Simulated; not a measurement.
Single-point calculation of AlNi3

- system: AlNi3 (Pm-3n, 8 atoms in the cell)
- method: DFT PBE, scalar-relativistic, plane waves, PAW, spin-polarised

The structure was made by swapping elements on the sites of another compound; it need not be a known phase. It belongs to a series of runs on one base structure; here: A15 type (Pm-3n, No. 223). Figures and captions count atoms from 1; the log counts them from 0 in places.

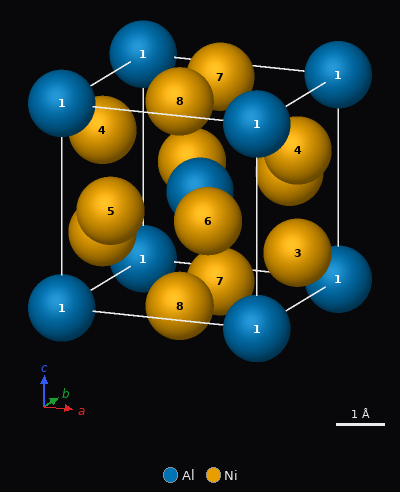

*The structure (spheres-only view of the cell of the calculation, seen slightly off an axis; atoms are numbered from 1 in the order of the input).*

## Input
```yaml
crystal:
  lattice:
    - [4.4667862553, 0.0, 0.0]
    - [0.0, 4.4667862553, 0.0]
    - [0.0, 0.0, 4.4667862553]
  atoms:
    - { symbol: Al, position: [0.0, 0.0, 0.0] }
    - { symbol: Al, position: [0.5, 0.5, 0.5] }
    - { symbol: Ni, position: [0.0, 0.5, 0.25], spin: 2.0 }
    - { symbol: Ni, position: [0.0, 0.5, 0.75], spin: 2.0 }
    - { symbol: Ni, position: [0.25, 0.0, 0.5], spin: 2.0 }
    - { symbol: Ni, position: [0.75, 0.0, 0.5], spin: 2.0 }
    - { symbol: Ni, position: [0.5, 0.75, 0.0], spin: 2.0 }
    - { symbol: Ni, position: [0.5, 0.25, 0.0], spin: 2.0 }
basis:
  ecutwfc: 420
kpoints:
  mp_grid: { grid: [4, 4, 4] }
hamiltonian:
  xc: pbe
scf:
  occupations: { method: gaussian, width: 0.1 }
  lower_state_search: "off"
output:
  forces: true
  stress: true
  eigenvalues: true
  populations: true
magnetization:
  spin_polarized: true
```

Run on 1 thread of an x86-64 CPU, shared host.

Command:
```bash
dft run input.yaml --threads 1 --pin off --max-ram 2560MiB --backend cpu --events-out ev --progress --plain --runs-dir out
```

## The program's output
```
Engine: dft, x86_64-unknown-linux-gnu
Pseudopotentials: kind: paw
Pseudopotential: Al, paw, valence charge 3, recommended cutoff 420 eV (normal), Al.paw
Pseudopotential: Ni, paw, valence charge 18, recommended cutoff 420 eV (normal), Ni.paw
Functional definition: PBE
  parameter kappa = 0.804
  parameter beta = 0.06672455060314922
  exchange = pbe_x(kappa = kappa, mu = beta*pi^2/3)
  correlation = pbe_c(beta = beta)
Crystal: 8 atoms, lattice volume = 89.122 Å³
Basis set: ecut = 420 eV, 1743 PW (Γ), exchange–correlation on 60×60×60 points (8 copies of the dense FFT grid, shifted against one another)
Bands: 76, of which v1, the nominal top of the filled ones, is band 57 counted from 1 (56 counted from 0)
Symmetry: 48 space group operations
Space group: Pm-3n (ITA 223), of the structure as read, at distance tolerance 4.5e-5 Å
Magnetic group: BNS 223.104 (UNI 1606), of the structure as read, at distance tolerance 4.5e-5 Å
k-points: 10 of 64
Non-local potential: Al, projectors of the file, l = 0: 2, l = 1: 2, l = 2: 1
Non-local potential: Ni, projectors of the file, l = 0: 3, l = 1: 2, l = 2: 3, l = 3: 1
PAW form: soft (Blöchl's): semilocal exchange-correlation on the pseudo side does not see the compensation charge
PAW one-centre angular grid: Al, 110 points (default); XC on 64 Gauss nodes
PAW one-centre angular grid: Ni, 590 points (default); XC on 64 Gauss nodes
Initial density: superposition of atomic densities (chi_scale 0.1, normalization cell)
Starting moments: Σ|m| = 12 μB on 6 of 8 sites
Initial wavefunctions: pseudopotential atomic-orbital guess
Functional: x = pbe(κ = 0.804, μ = 0.2195149727645171), c = pbe(β = 0.06672455060314922)
iter 1 solved again at ethr=2.69e-3 eV; its pass at ethr=3.10e-3 eV (dr2=3.07e0 eV) is discarded
SCF iter   1: F=—  HF=-36113.028044 eV  |F-HF|=—  |Δ(HF+E_count)|=         —  Δρ=1.76e-1 (↑1.22e-1 ↓1.76e-1)  dr2=3.03e0  dr2_m=1.79e1  M=3.605 μB ∫|m|=4.550 μB  β_m=0.30  ethr=2.69e-3  ⟨swp⟩=1.7  Hψ=7221  notcnv=0
Mixer restart at iter 1: flushing history
preconditioner: auto → Kerker (q_TF=auto, 2.843 Å⁻¹)  [metal: Δε(μ)=0.060 eV  Ē_g=10.083 eV  σ=0.100 eV  W_gap=0.33  n_scr=32 (ndim 8)  ℏωp=32.0 eV  f_vac=0.000  D(μ)=12.44/eV (n_scr^D=178)]
spin=Collinear: Kerker preconditioning applied to the charge; magnetization (m = ρ↑ − ρ↓) channel mixes plain (no charge-response kernel on spin).
spin-set hold released at iteration 1 (the charge has settled, or the pull on large starting moments outlasts its swing): the magnetisation degrees of freedom join the quasi-Newton model from the next iteration; the mixer history was flushed
SCF iter   2: F=—  HF=-36113.919943 eV  |F-HF|=—  |Δ(HF+E_count)|=   8.92e-1  Δρ=1.20e-1 (↑1.06e-1 ↓1.20e-1)  dr2=9.51e-1  dr2_m=1.04e1  M=3.261 μB ∫|m|=4.194 μB  β_m=0.65  ethr=2.66e-3  ⟨swp⟩=2.4  Hψ=2163  notcnv=0
SCF iter   3: F=—  HF=-36117.049778 eV  |F-HF|=—  |Δ(HF+E_count)|=    3.13e0  Δρ=1.12e-1 (↑3.05e-2 ↓1.12e-1)  dr2=1.07e1  dr2_m=1.48e0  M=1.083 μB ∫|m|=1.798 μB  β_m=0.50  ethr=8.34e-4  ⟨swp⟩=3.0  Hψ=3205  notcnv=0  defer=193
SCF iter   4: F=—  HF=-36115.290623 eV  |F-HF|=—  |Δ(HF+E_count)|=    1.76e0  Δρ=1.62e-2 (↑1.62e-2 ↓6.25e-3)  dr2=7.64e-2  dr2_m=8.26e-2  M=1.033 μB ∫|m|=1.580 μB  β_m=0.75  ethr=8.34e-4  ⟨swp⟩=3.0  Hψ=3131  notcnv=0  defer=187
SCF iter   5: F=—  HF=-36115.328764 eV  |F-HF|=—  |Δ(HF+E_count)|=   3.81e-2  Δρ=7.46e-3 (↑7.46e-3 ↓6.77e-3)  dr2=8.88e-2  dr2_m=3.59e-3  M=0.917 μB ∫|m|=1.189 μB  β_m=0.87  ethr=6.70e-5  ⟨swp⟩=2.0  Hψ=2492  notcnv=0  defer=190
SCF iter   6: F=—  HF=-36115.328270 eV  |F-HF|=—  |Δ(HF+E_count)|=   4.93e-4  Δρ=2.25e-3 (↑2.25e-3 ↓1.03e-3)  dr2=6.03e-3  dr2_m=3.20e-4  M=0.912 μB ∫|m|=1.049 μB  β_m=0.82  ethr=6.70e-5  ⟨swp⟩=1.6  Hψ=1702  notcnv=0  defer=190
SCF iter   7: F=—  HF=-36115.327630 eV  |F-HF|=—  |Δ(HF+E_count)|=   6.41e-4  Δρ=7.10e-4 (↑3.56e-4 ↓7.10e-4)  dr2=5.34e-4  dr2_m=3.91e-5  M=0.887 μB ∫|m|=1.011 μB  β_m=0.91  ethr=5.29e-6  ⟨swp⟩=2.0  Hψ=1878  notcnv=0  defer=190
SCF iter   8: F=—  HF=-36115.327666 eV  |F-HF|=—  |Δ(HF+E_count)|=   3.60e-5  Δρ=3.06e-4 (↑8.62e-5 ↓3.06e-4)  dr2=4.11e-5  dr2_m=2.71e-5  M=0.884 μB ∫|m|=0.999 μB  β_m=0.87  ethr=4.68e-7  ⟨swp⟩=1.9  Hψ=1645  notcnv=0  defer=190
SCF iter   9: F=—  HF=-36115.327632 eV  |F-HF|=—  |Δ(HF+E_count)|=   3.40e-5  Δρ=9.12e-5 (↑9.12e-5 ↓7.23e-5)  dr2=7.81e-7  dr2_m=5.30e-6  M=0.879 μB ∫|m|=0.991 μB  β_m=0.94  ethr=3.60e-8  ⟨swp⟩=2.4  Hψ=2197  notcnv=0  defer=190
SCF iter  10: F=—  HF=-36115.327634 eV  |F-HF|=—  |Δ(HF+E_count)|=   1.89e-6  Δρ=3.81e-5 (↑3.81e-5 ↓1.27e-5)  dr2=1.48e-6  dr2_m=2.69e-7  M=0.875 μB ∫|m|=0.986 μB  β_m=0.97  ethr=6.85e-10  ⟨swp⟩=2.0  Hψ=2331  notcnv=0  defer=190
iter 11 did not close the SCF: its close was put off for a magnetic moment that had not settled (scf_convergence_deferred on its scf_iter line)
SCF iter  11: F=-36115.327633 eV  HF=-36115.327634 eV  |F-HF|=6.82e-8  |Δ(HF+E_count)|=   4.64e-8  Δρ=8.31e-6 (↑6.06e-6 ↓8.31e-6)  dr2=8.67e-8  dr2_m=2.67e-8  M=0.874 μB ∫|m|=0.984 μB  β_m=0.98  ethr=8.77e-11  ⟨swp⟩=9.0  Hψ=7905  notcnv=0
iter 12 did not close the SCF: its close was put off for a magnetic moment that had not settled (scf_convergence_deferred on its scf_iter line)
SCF iter  12: F=-36115.327634 eV  HF=-36115.327634 eV  |F-HF|=1.16e-9  |Δ(HF+E_count)|=   3.49e-8  Δρ=2.55e-6 (↑8.52e-7 ↓2.55e-6)  dr2=2.88e-9  dr2_m=2.00e-9  M=0.874 μB ∫|m|=0.984 μB  β_m=0.99  ethr=7.60e-11  ⟨swp⟩=2.0  Hψ=4404  notcnv=0
SCF iter  13: F=-36115.327634 eV  HF=-36115.327634 eV  |F-HF|=4.37e-11  |Δ(HF+E_count)|=  1.82e-10  Δρ=3.50e-7 (↑2.39e-7 ↓3.50e-7)  dr2=6.52e-11  dr2_m=5.55e-11  M=0.874 μB ∫|m|=0.984 μB  ethr=2.52e-12  ⟨swp⟩=1.3  Hψ=3459  notcnv=0
SCF 1 converged in 13 iterations: F = -36115.327634 eV  dr2 = 6.52e-11
  greatest PAW one-centre occupation: 1.001 electrons in one spin orbital (limit 2), on the Ni atom at site 7 (counted from 0), in its partial waves of l = 1
```

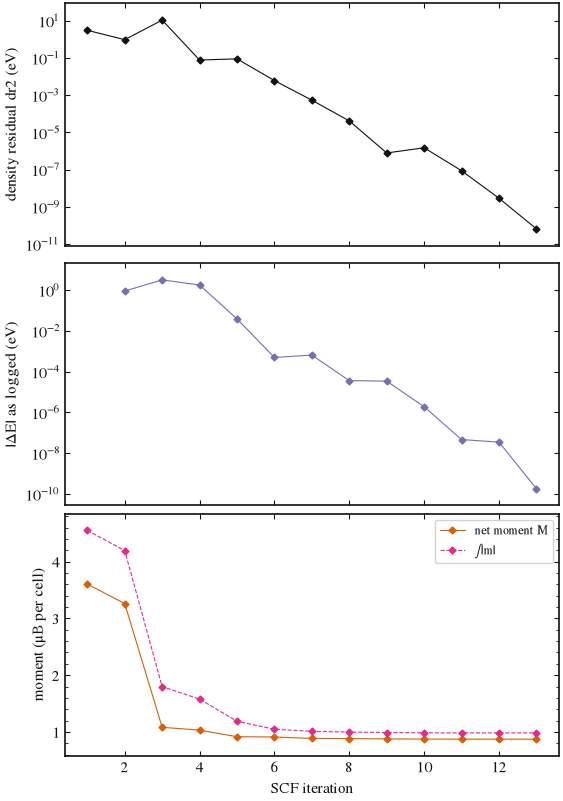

*Convergence of the self-consistent field: density residual dr2, size of the energy change and magnetic moment against the SCF iteration.*

The residual comes down, with one marked jump up, by a factor of about 10, at step 3. The net moment goes from 3.6 to 0.9 μB per cell.

```
SCF converged after 13 iterations
Magnetization: 0.8738 μB (57.4369 up, 56.5631 down)
Absolute magnetization: 0.9842 μB (∫|ρ↑−ρ↓|, with the PAW one-centre terms)
Spin contamination: 0.0078 ħ² per cell (⟨S²⟩ above its minimum at these occupations)
Per-site moments (μB) at R_I (Å): [(-0.0040943815383079965, 1.030016388618167), (-0.0040943815383086635, 1.030016388618167), (0.15218478462743643, 0.9212746651556247), (0.15218478462743645, 0.9212746651556247), (0.15218478462743654, 0.9212746651556247), (0.15218478462743637, 0.9212746651556247), (0.1521847846274363, 0.9212746651556247), (0.15218478462743631, 0.9212746651556247)]
Free energy (F): -36115.327634 eV
Harris-Foulkes:  -36115.327634 eV  (|F-HF|=4.37e-11)
Internal energy: -36115.290950 eV  (E = F + TS)
E sigma→0 (E₀):  -36115.309292 eV
Entropy (-TS):   -0.036684 eV (-4.585 meV/atom)
Fermi energy:    16.161922 eV
--- Per-component energies (eV) ---
  E_band       = -1830.292976
  E_kinetic    = 1760.506896
  E_local      = -23896.996848  (includes V_loc(G=0)·N_el)
  E_nonlocal   = 3846.629174
  E_hartree    = 10182.250039
  E_xc         = -593.561396
  E_vxc        = -721.030580  (∫ρ·V_xc dr)
  E_paw        = -10726.764346  (= ΣΔE_a)
  E_vpaw       = -3183.904201  (= ΣTr[D̂ρ^β])
  E_aug_tail   = 0.003233  (compensation charges beyond the density's cutoff)
  E_ewald      = -16687.357702
  E_smearing   = -0.036684  (= −TS)
  E_closure    = 0.000000  (closes the sum)
  Σ components = -36115.327634   (vs F -36115.327634, Δ=0.00e0)
--- Forces (eV/Å), atoms counted from 1 ---
  atom   1  Al    -0.00000000    -0.00000000     0.00000000
  atom   2  Al    -0.00000000    -0.00000000     0.00000000
  atom   3  Ni     0.00000000     0.00000000     0.00000000
  atom   4  Ni    -0.00000000     0.00000000    -0.00000000
  atom   5  Ni     0.00000000     0.00000000     0.00000000
  atom   6  Ni    -0.00000000    -0.00000000     0.00000000
  atom   7  Ni    -0.00000000     0.00000000     0.00000000
  atom   8  Ni     0.00000000     0.00000000     0.00000000
  max |Σ_I F_I| component: 7.63e-17 eV/Å
--- Stress (GPa, compression-positive) ---
        8.889860      -0.000000       0.000000
       -0.000000       8.889860       0.000000
        0.000000       0.000000       8.889860
  P = ⅓ Tr σ = 8.8899 GPa (88.899 kbar)
--- Band table (eV; the first three rows and the last of 20) ---
  k-point 0 ↑: bands = ["-86.8690", "-86.8600", "-86.8600", "-86.8190", "-86.8190", "-86.8190", "-47.4820", "-47.4820", "-47.4605", "-47.2708", "-47.2708", "-47.2708", "-47.2195", "-47.2195", "-47.2195", "-47.2154", "-47.2154", "-47.2154", "-47.2007", "-47.2007", "-47.2007", "-47.1201", "-47.1201", "-47.1201", "6.0390", "10.5793", "11.9615", "11.9615", "12.2446", "12.2446", "12.2446", "12.7737", "12.7737", "12.7737", "12.8203", "13.0339", "13.0339", "13.0339", "13.5616", "13.8462", "13.8462", "13.8462", "14.0627", "14.0627", "15.1988", "15.1988", "15.1988", "15.5275", "15.5275", "15.7230", "15.7230", "15.7230", "15.7454", "15.7454", "15.7454", "16.4987", "16.4987", "17.1173", "17.1173", "17.1173", "18.0588", "21.8972", "21.8972", "21.8972", "22.4610", "22.4610", "22.4610", "22.5754", "22.5754", "24.0403", "26.0146", "26.0146", "26.0146", "26.9612", "26.9612", "26.9612"]
  k-point 1 ↑: bands = ["-86.8666", "-86.8609", "-86.8550", "-86.8253", "-86.8190", "-86.8190", "-47.4803", "-47.4721", "-47.4217", "-47.2691", "-47.2691", "-47.2628", "-47.2269", "-47.2253", "-47.2253", "-47.2132", "-47.2089", "-47.2089", "-47.2032", "-47.2032", "-47.2029", "-47.1724", "-47.1202", "-47.1202", "6.5221", "9.7604", "11.3740", "11.9149", "12.2463", "12.2463", "12.8018", "12.8172", "12.8172", "12.8277", "13.0196", "13.0211", "13.1442", "13.1442", "13.6234", "13.8364", "14.0196", "14.0196", "14.1457", "14.2221", "14.9785", "15.1584", "15.1584", "15.3779", "15.4227", "15.6513", "15.6853", "15.6853", "15.7238", "15.7238", "15.8051", "15.8178", "16.4485", "16.9287", "16.9287", "17.3054", "19.6387", "20.1457", "20.1457", "20.3889", "21.4994", "22.9394", "23.6594", "23.8092", "23.8092", "25.9089", "26.0611", "26.0611", "26.0735", "27.6994", "27.6994", "27.8408"]
  k-point 2 ↑: bands = ["-86.8634", "-86.8634", "-86.8406", "-86.8406", "-86.8190", "-86.8190", "-47.4760", "-47.4760", "-47.2987", "-47.2987", "-47.2675", "-47.2675", "-47.2440", "-47.2440", "-47.2270", "-47.2270", "-47.2092", "-47.2092", "-47.2081", "-47.2081", "-47.2026", "-47.2026", "-47.1202", "-47.1202", "7.8942", "7.8942", "11.5058", "11.5058", "12.2230", "12.2230", "12.8286", "12.8286", "13.0238", "13.0238", "13.6524", "13.6524", "13.7010", "13.7010", "13.7511", "13.7511", "13.7560", "13.7560", "13.9198", "13.9198", "14.7849", "14.7849", "15.1660", "15.1660", "15.3079", "15.3079", "15.7078", "15.7078", "15.8543", "15.8543", "16.0392", "16.0392", "16.3472", "16.3472", "16.7867", "16.7867", "19.3787", "19.3787", "19.7388", "19.7388", "24.2179", "24.2179", "24.2304", "24.2304", "24.4808", "24.4808", "25.1551", "25.1551", "26.2213", "26.2213", "29.6550", "29.6550"]
  k-point 9 ↓: bands = ["-86.6555", "-86.6555", "-86.6555", "-86.6555", "-86.6555", "-86.6555", "-47.1087", "-47.1087", "-47.1087", "-47.1087", "-47.1087", "-47.1087", "-47.0826", "-47.0826", "-47.0482", "-47.0482", "-47.0482", "-47.0482", "-47.0482", "-47.0482", "-47.0379", "-47.0379", "-47.0379", "-47.0379", "10.0936", "10.0936", "11.4302", "11.4302", "11.4302", "11.4302", "11.4302", "11.4302", "13.7282", "13.7282", "13.7282", "13.7282", "13.7282", "13.7282", "14.2148", "14.2148", "14.2148", "14.2148", "14.2148", "14.2148", "14.2810", "14.2810", "14.2810", "14.2810", "15.4176", "15.4176", "15.4176", "15.4176", "15.4176", "15.4176", "16.1789", "16.1789", "16.1789", "16.1789", "16.1789", "16.1789", "16.5365", "16.5365", "26.6168", "26.6168", "26.6168", "26.6168", "26.7775", "26.7775", "26.7775", "26.7775", "26.7775", "26.7775", "29.0674", "29.0674", "29.3153", "29.3153"]
--- Löwdin populations: 8 sites ---
  site symbol       q [e]    m [muB]
     0     Al      3.6192    -0.0084
     1     Al      3.6192    -0.0084
     2     Ni     17.6111     0.1534
     3     Ni     17.6111     0.1534
     4     Ni     17.6111     0.1534
     5     Ni     17.6111     0.1534
     6     Ni     17.6111     0.1534
     7     Ni     17.6111     0.1534
  spilling = 0.009604 (of n_electrons = 114.000000)
```

## File populations.tsv
```
# site	symbol	l	j	q_up	q_dn
# orbitals = lowdin
# n_electrons = 114.000000
# spilling = 0.009604
0	Al	0_3S	-	0.545983	0.545940
0	Al	1_3P	-	1.259420	1.267889
1	Al	0_3S	-	0.545983	0.545940
1	Al	1_3P	-	1.259420	1.267889
2	Ni	0_3S	-	0.993473	0.993513
2	Ni	0_4S	-	0.343812	0.339497
2	Ni	1_3P	-	2.996951	2.996950
2	Ni	2_3D	-	4.547999	4.398919
3	Ni	0_3S	-	0.993473	0.993513
3	Ni	0_4S	-	0.343812	0.339497
3	Ni	1_3P	-	2.996951	2.996950
3	Ni	2_3D	-	4.547999	4.398919
4	Ni	0_3S	-	0.993473	0.993513
4	Ni	0_4S	-	0.343812	0.339497
4	Ni	1_3P	-	2.996951	2.996950
4	Ni	2_3D	-	4.547999	4.398919
5	Ni	0_3S	-	0.993473	0.993513
5	Ni	0_4S	-	0.343812	0.339497
5	Ni	1_3P	-	2.996951	2.996950
5	Ni	2_3D	-	4.547999	4.398919
6	Ni	0_3S	-	0.993473	0.993513
6	Ni	0_4S	-	0.343812	0.339497
6	Ni	1_3P	-	2.996951	2.996950
6	Ni	2_3D	-	4.547999	4.398919
7	Ni	0_3S	-	0.993473	0.993513
7	Ni	0_4S	-	0.343812	0.339497
7	Ni	1_3P	-	2.996951	2.996950
7	Ni	2_3D	-	4.547999	4.398919
```

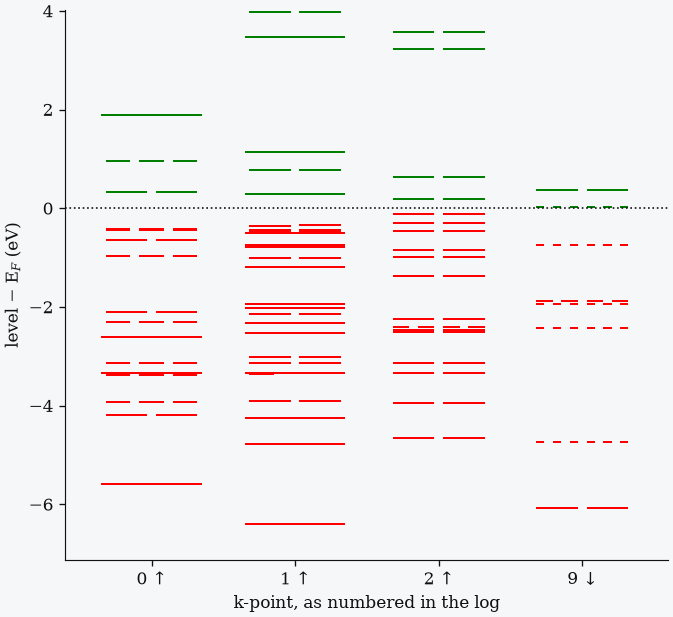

*Kohn–Sham levels near the Fermi level (dotted) at the few k-points that the log prints; levels within 0.02 eV of each other stand side by side.*

The system is metallic on the full mesh.

## Summary

| quantity | value |
| --- | --- |
| outcome | converged |
| space group (tolerance 0.01 Å) | Pm-3n (223) |
| electrons treated | 114 |
| free energy | −36115.3276 eV |
| Fermi energy | 16.162 eV |
| gap on the k-point mesh | none (metallic) |
| net moment of the cell | 0.87 μB |
| integrated absolute moment | 0.98 μB |
| pressure | 8.89 GPa |
| largest force (length of the vector) | under 0.001 eV/Å |
| wall time | 32 s |
| peak memory | 0.45 GiB |

## Remarks

The cell is under a pressure of 8.9 GPa at this level, so it is not at its equilibrium volume.
